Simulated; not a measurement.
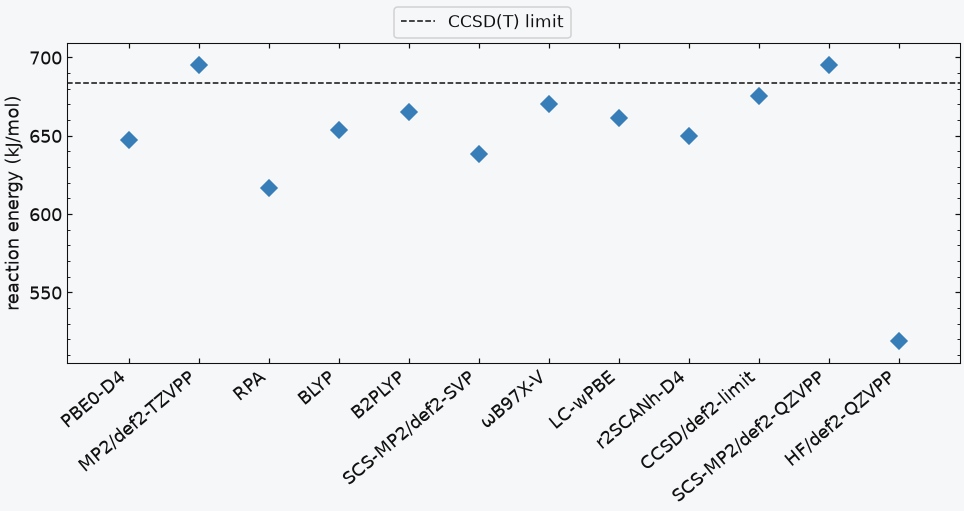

Electronic reaction energy of Si₂H₅OF (F[SiH2]O[SiH3]) → F ([F]) [doublet] + Si₂H₅O ([SiH2]O[SiH3]) [doublet] (SMILES in brackets) at several levels (functionals in def2-TZVPP unless a basis is named), isolated molecules at PBE0-D4 triple-zeta geometries, minima by their frequencies, no zero-point or thermal terms. The line is frozen-core CCSD(T) at the basis limit (MP2 extrapolated from triple and quadruple zeta, plus CCSD(T) less MP2 in a smaller set). RPA and B2PLYP hold a correlation term that converges slowly with the basis, so part of the distance to the limit is basis error. No dispersion term is added to BLYP, B2PLYP and LC-wPBE. The distance of MP2/def2-TZVPP, SCS-MP2/def2-SVP and SCS-MP2/def2-QZVPP to the limit includes basis error. The limit lies 21.3 kJ/mol from CCSD(T)/def2-TZVPP, so the line itself is uncertain by a part of that.

**Which level comes closest to the line (CCSD(T) limit), and which misses most?**

Closest CCSD/def2-limit (675.1 kJ/mol), against 683.6 kJ/mol; farthest HF/def2-QZVPP (519.0 kJ/mol).

**What do zero-point energy and temperature add?**

Zero-point change −14.1 kJ/mol; at 298.15 K and 1 bar the CCSD(T) limit plus thermal terms gives an enthalpy of reaction of 674.2 and a free energy of 631.3 kJ/mol (harmonic PBE0-D4 modes, ideal gas).

Caveats: one conformer of each flexible molecule.
